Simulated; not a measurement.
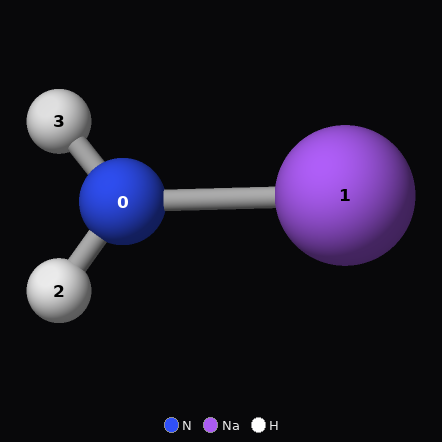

The picture shows the input geometry. Atoms are numbered from 0, in the order of the input.

Input file:

```yaml
crystal:
  periodic: [false, false, false]
  atoms:
    - {symbol: N, position_ang: [-0.188622, 0.052310, -0.066187]}
    - {symbol: Na, position_ang: [1.635829, -0.199817, 0.892948]}
    - {symbol: H, position_ang: [-1.024535, -0.509182, 0.056513]}
    - {symbol: H, position_ang: [-0.367172, 0.596389, -0.903574]}
basis:
  gaussian: {orbitals: "6-31G*"}
hamiltonian: {xc: {name: PBE}, dispersion: d4}
md: {timestep: 1 fs, n_steps: 30, ensemble: nvt_nose_hoover, temperature: 300, initial_velocities: maxwell_boltzmann, seed: 229}
```

Command:

```sh
dft run in.yaml --threads 2 --pin off --events-out ev --progress --plain --max-ram 32768MiB --backend cpu
```

Result (its end):

```
mean field -5932.59161968 eV, -218.0187207684 hartree, gradient 1.4e-5 eV, S^2 0.000000; 1 other end points of the search recorded, 0 dependent functions left out
the calculation of the forces begins
reference -5932.59168266 eV, -218.0187230829 hartree; 10, 10 occupied and 28, 28 virtual orbitals, 472 factors
md step    30: t =    30.00 fs  T =   298.8 K  F+E_penalty+E_count = -5932.61949055 eV  E_kin = 0.077236 eV  conserved = -5932.54051577 eV  (28 SCF iters, 9 dispersion substeps)
Total energy: -5932.61955353 eV, -218.0197473183 hartree
Atom 0 at    -0.300557     0.133743    -0.054697 Å, force     0.505200    -0.012353     0.533139 eV/Å
Atom 1 at     1.665417    -0.217149     0.895227 Å, force    -0.116451     0.135910     0.049679 eV/Å
Atom 2 at    -0.568990    -0.864092    -0.042718 Å, force    -0.362051    -0.282430    -0.035024 eV/Å
Atom 3 at     0.057901     0.215010    -1.015979 Å, force    -0.026698     0.158874    -0.547793 eV/Å
Dipole moment:     0.979015    -0.315265     0.325018 e Å
```

The run converged.

Timing: the calculation behind this (4 atoms in its input) took 21 s on 2 threads (processor not recorded). The program was a development build.
